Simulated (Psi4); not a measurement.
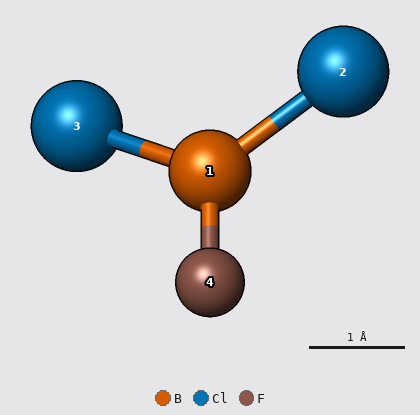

The structure (ball-and-stick view, seen at a tilt; atoms are numbered from 1 in the order of the input).

# Run report: BCl2F (charge +1), single-point calculation

System: BCl2F, charge +1, multiplicity 2.
Method: PBE/6-31G*, UKS (Psi4 1.11).

The geometry was optimised with PBE/6-31G*.

### The input (job.py)
```python
import psi4

psi4.set_memory('1600 MB')
psi4.set_num_threads(1)
psi4.set_output_file('run.log', False)

m = psi4.geometry("""
1 2
B     -0.061891    -0.089831    -0.000085
Cl     1.691988    -0.175429     0.014515
Cl    -0.901809     1.452211    -0.016766
F     -0.765990    -1.211841     0.001670
""")

psi4.set_options({
    'reference': 'uks',
})

e, wfn = psi4.energy('pbe/6-31G*', return_wfn=True)
print('E =', round(e, 9))
for k, v in sorted(psi4.core.scalar_variables().items()):
    print(f'{k:45s} {v:18.10f}')
```

Machine: 1 thread of Intel Xeon (Sapphire Rapids), 64 GiB of memory available, shared host.

Command:
```bash
python job.py
```

### Log
```
:17:30:38,45 INFO     [psi4.driver.task_planner:259] PLANNING Atomic:  keywords={'REFERENCE': 'UKS', 'function_kwargs': {}}
:17:30:38,47 INFO     [psi4.driver.driver:531] Compute energy(): method=pbe, basis=6-31g*, molecule=default, nre=179.84821123645355
:17:30:41,744 INFO     [psi4.driver.driver:534] Return energy(): -1044.267807163489
emigio,

                            Additional Code Authors

             Previous Authors, Complete List of Code Contributors,

    -----------------------------------------------------------------------

    Memory:     1.5 GiB
    Threads:    1
                ecpint, einsums, f̶o̶r̶t̶e̶, gauxc, gcp, g̶d̶m̶a̶, geometric, g̶p̶u̶_̶d̶f̶c̶c̶,
                i̶n̶t̶e̶g̶r̶a̶t̶o̶r̶x̶x̶, i̶p̶i̶, libefp, m̶d̶i̶, m̶p̶2̶d̶, m̶r̶c̶c̶, ooo,
                o̶p̶e̶n̶f̶e̶r̶m̶i̶o̶n̶p̶s̶i̶4̶, pcmsolver, p̶s̶i̶4̶f̶o̶c̶k̶c̶i̶, p̶s̶i̶x̶a̶s̶,
                p̶y̶e̶i̶n̶s̶u̶m̶s̶, r̶e̶s̶p̶, s̶i̶m̶i̶n̶t̶, s̶n̶s̶m̶p̶2̶,
                v̶2̶r̶d̶m̶_̶c̶a̶s̶s̶c̶f̶

   => Loading Basis Set <=

    Name: 6-31G*
    Role: ORBITAL
    Keyword: BASIS

         ---------------------------------------------------------
                                   SCF
                              UKS Reference
                        1 Threads,   1525 MiB Core
         ---------------------------------------------------------

  ==> Geometry <==

    Molecular point group: c1
    Full point group: C1

    Geometry (in Angstrom), charge = 1, multiplicity = 2:

       Center              X                  Y                   Z               Mass
    ------------   -----------------  -----------------  -----------------  -----------------
         B           -0.185935603996    -0.296299511817     0.000394495188    11.009305360000
         CL           1.567943396004    -0.381897511817     0.014994495188    34.968852682000
         CL          -1.025853603996     1.245742488183    -0.016286504812    34.968852682000
         F           -0.890034603996    -1.418309511817     0.002149495188    18.998403162730

  Running in c1 symmetry.

  Rotational constants: A =      0.23156  B =      0.10281  C =      0.07120 [cm^-1]
  Rotational constants: A =   6942.05044  B =   3082.17162  C =   2134.48891 [MHz]
  Nuclear repulsion =  179.848211236453551

  Charge       = 1
  Multiplicity = 2
  Electrons    = 47
  Nalpha       = 24
  Nbeta        = 23

  ==> Algorithm <==

  SCF Algorithm Type is DF.
  DIIS enabled.
  MOM disabled.
  Fractional occupation disabled.
  Guess Type is SAD.
  Energy threshold   = 1.00e-06
  Density threshold  = 1.00e-06
  Integral threshold = 1.00e-12

  ==> Primary Basis <==

  Basis Set: 6-31G*
    Blend: 6-31G*
    Number of shells: 28
    Number of basis functions: 68
    Number of Cartesian functions: 68
    Spherical Harmonics?: false
    Max angular momentum: 2

  ==> DFT Potential <==

   => LibXC <=

    Version 7.1.2

   => Composite Functional: PBE <=

    PBE GGA Exchange-Correlation Functional

    Deriv               =              1
    GGA                 =           TRUE
    Meta                =          FALSE

    Exchange Hybrid     =          FALSE
    MP2 Hybrid          =          FALSE

   => Exchange Functionals <=

    1.0000     XC_GGA_X_PBE

   => Correlation Functionals <=

    1.0000     XC_GGA_C_PBE

   => LibXC Density Thresholds  <==

    XC_GGA_C_PBE:  1.00E-12
    XC_GGA_X_PBE:  1.00E-15

   => Molecular Quadrature <=

    Radial Scheme          =       TREUTLER
    Pruning Scheme         =           NONE
    Nuclear Scheme         =       TREUTLER

    Blocking Scheme        =         OCTREE
    BS radius alpha        =              1
    Pruning alpha          =              1
    Radial Points          =             75
    Spherical Points       =            302
    Total Points           =          83603
    Total Blocks           =            702
    Max Points             =            256
    Max Functions          =             66
    Weights Tolerance      =       1.00E-15

   => Loading Basis Set <=

    Name: (6-31G* AUX)
    Role: JKFIT
    Keyword: DF_BASIS_SCF

  ==> Integral Setup <==

  DFHelper Memory: AOs need 0.017 GiB; user supplied 0.982 GiB.
  SCF_SUBTYPE=INCORE selected. In-core MEM_DF algorithm will be used.
  Using in-core AOs.

  ==> MemDFJK: Density-Fitted J/K Matrices <==

    J tasked:                   Yes
    K tasked:                    No
    wK tasked:                   No
    Memory [MiB]:              1005
    Algorithm:                 Core
    Schwarz Cutoff:           1E-12
    Mask sparsity (%):       1.9464
    Fitting Condition:        1E-10

   => Auxiliary Basis Set <=

  Basis Set: (6-31G* AUX)
    Blend: CC-PVDZ-JKFIT
    Number of shells: 120
    Number of basis functions: 422
    Number of Cartesian functions: 422
    Spherical Harmonics?: false
    Max angular momentum: 3

  Cached 100.0% of DFT collocation blocks in 0.136 [GiB].

  Minimum eigenvalue in the overlap matrix is 5.0824150805E-03.
  Reciprocal condition number of the overlap matrix is 8.7761632411E-04.
    Using symmetric orthogonalization.

  ==> Pre-Iterations <==

  SCF Guess: Superposition of Atomic Densities via on-the-fly atomic UHF (no occupation information).

   -------------------------
    Irrep   Nso     Nmo
   -------------------------
     A         68      68
   -------------------------
    Total      68      68
   -------------------------

  ==> Iterations <==

                           Total Energy        Delta E     RMS |[F,P]|

   @DF-UKS iter SAD: -1044.57268220269339   -1.04457e+03   0.00000e+00
   @DF-UKS iter   1: -1044.23896453559223    3.33718e-01   4.12831e-03 ADIIS/DIIS
   @DF-UKS iter   2: -1043.58567919759457    6.53285e-01   1.74493e-02 ADIIS/DIIS
   @DF-UKS iter   3: -1044.26445352532619   -6.78774e-01   1.08867e-03 ADIIS/DIIS
   @DF-UKS iter   4: -1044.26755413785372   -3.10061e-03   3.10959e-04 ADIIS/DIIS
   @DF-UKS iter   5: -1044.26777101821813   -2.16880e-04   1.09413e-04 ADIIS/DIIS
   @DF-UKS iter   6: -1044.26780199395102   -3.09757e-05   4.38802e-05 DIIS
   @DF-UKS iter   7: -1044.26780395040055   -1.95645e-06   2.98066e-05 DIIS
   @DF-UKS iter   8: -1044.26779808759443    5.86281e-06   4.73290e-05 DIIS
   @DF-UKS iter   9: -1044.26780710507069   -9.01748e-06   4.90938e-06 DIIS
   @DF-UKS iter  10: -1044.26780716081907   -5.57484e-08   1.08383e-06 DIIS
   @DF-UKS iter  11: -1044.26780716348890   -2.66982e-09   1.05217e-07 DIIS
  Energy and wave function converged.

  ==> Post-Iterations <==

   Electrons on quadrature grid:
      Nalpha   =   24.0000003904 ; deviation = 3.904e-07
      Nbeta    =   23.0000002573 ; deviation = 2.573e-07
      Ntotal   =   47.0000006477 ; deviation = 6.477e-07

   @Spin Contamination Metric:   1.558418943E-03
   @S^2 Expected:                7.500000000E-01
   @S^2 Observed:                7.515584189E-01
   @S   Expected:                5.000000000E-01
   @S   Observed:                5.000000000E-01

    Orbital Energies [Eh]
    ---------------------

    Alpha Occupied:

       1A   -101.006699     2A   -101.006698     3A    -24.564904
       4A     -9.502716     5A     -9.502700     6A     -7.326302
       7A     -7.326292     8A     -7.322646     9A     -7.322634
      10A     -7.315376    11A     -7.315370    12A     -6.921033
      13A     -1.380049    14A     -1.086790    15A     -1.060413
      16A     -0.759603    17A     -0.708507    18A     -0.701706
      19A     -0.666056    20A     -0.610676    21A     -0.608963
      22A     -0.592219    23A     -0.582333    24A     -0.573908

    Alpha Virtual:

      25A     -0.313557    26A     -0.242666    27A     -0.140608
      28A     -0.124023    29A      0.019590    30A      0.071868
      31A      0.121191    32A      0.141736    33A      0.147448
      34A      0.154788    35A      0.196561    36A      0.197887
      37A      0.212600    38A      0.229025    39A      0.323908
      40A      0.371707    41A      0.373340    42A      0.464428
      43A      0.479481    44A      0.479629    45A      0.481673
      46A      0.531615    47A      0.555802    48A      0.594942
      49A      0.702085    50A      0.766241    51A      0.903454
      52A      0.934914    53A      1.043661    54A      1.065409
      55A      1.164398    56A      1.315386    57A      1.341596
      58A      1.441135    59A      1.529475    60A      1.565492
      61A      1.649634    62A      1.976899    63A      2.098269
      64A      2.778560    65A      3.036635    66A      3.834443
      67A      3.903122    68A      4.197914

    Beta Occupied:

       1A   -101.003675     2A   -101.003674     3A    -24.563090
       4A     -9.499841     5A     -9.499826     6A     -7.321413
       7A     -7.321406     8A     -7.317459     9A     -7.317454
      10A     -7.313493    11A     -7.313487    12A     -6.921524
      13A     -1.376452    14A     -1.071227    15A     -1.043054
      16A     -0.755543    17A     -0.701156    18A     -0.694420
      19A     -0.664173    20A     -0.600814    21A     -0.585916
      22A     -0.578623    23A     -0.565698

    Beta Virtual:

      24A     -0.547862    25A     -0.313449    26A     -0.236266
      27A     -0.134455    28A     -0.118612    29A      0.027081
      30A      0.078692    31A      0.122358    32A      0.147437
      33A      0.161580    34A      0.162947    35A      0.202284
      36A      0.215344    37A      0.215344    38A      0.231417
      39A      0.331381    40A      0.376664    41A      0.378953
      42A      0.488041    43A      0.507889    44A      0.509878
      45A      0.511175    46A      0.539216    47A      0.575503
      48A      0.606932    49A      0.714602    50A      0.775158
      51A      0.908002    52A      0.935531    53A      1.043721
      54A      1.065140    55A      1.169886    56A      1.317179
      57A      1.345909    58A      1.441978    59A      1.531825
      60A      1.568259    61A      1.652313    62A      1.976522
      63A      2.101431    64A      2.779562    65A      3.035978
      66A      3.844776    67A      3.914825    68A      4.201303

    Final Occupation by Irrep:
              A
    DOCC [    23 ]
    SOCC [     1 ]
    NA   [    24 ]
    NB   [    23 ]

  @DF-UKS Final Energy: -1044.26780716348890

   => Energetics <=

    Nuclear Repulsion Energy =            179.8482112364535510
    One-Electron Energy =               -1787.7381394317121703
    Two-Electron Energy =                 633.7639683362308460
    DFT Exchange-Correlation Energy =     -70.1418473044612369
    Empirical Dispersion Energy =           0.0000000000000000
    VV10 Nonlocal Energy =                  0.0000000000000000
    Total Energy =                      -1044.2678071634888965

  UHF NO Occupations:
  HONO-2 :   22  A 1.9998551
  HONO-1 :   23  A 1.9996709
  HONO-0 :   24  A 1.0000000
  LUNO+0 :   25  A 0.0003291
  LUNO+1 :   26  A 0.0001449
  LUNO+2 :   27  A 0.0001436
  LUNO+3 :   28  A 0.0000868

Computation Completed

Properties will be evaluated at   0.000000,   0.000000,   0.000000 [a0]

Properties computed using the SCF density matrix

 Multipole Moments:

 ------------------------------------------------------------------------------------
     Multipole            Electronic (a.u.)      Nuclear  (a.u.)        Total (a.u.)
 ------------------------------------------------------------------------------------

 L = 1.  Multiply by 2.5417464519 to convert [e a0] to [Debye]
 Dipole X            :         -0.2706636            0.5206895            0.2500259
 Dipole Y            :         -0.4313167            0.8297437            0.3984270
 Dipole Z            :          0.0005706           -0.0012212           -0.0006506
 Magnitude           :                                                    0.4703801

 ------------------------------------------------------------------------------------

	total time  =          3 seconds =       0.05 minutes
```

### Results in brief

```tsv
quantity	value
outcome	converged
total energy	−1044.267807 hartree
basis functions	68
⟨S²⟩	0.752
wall time	4.8 s
peak memory	0.35 GiB
```
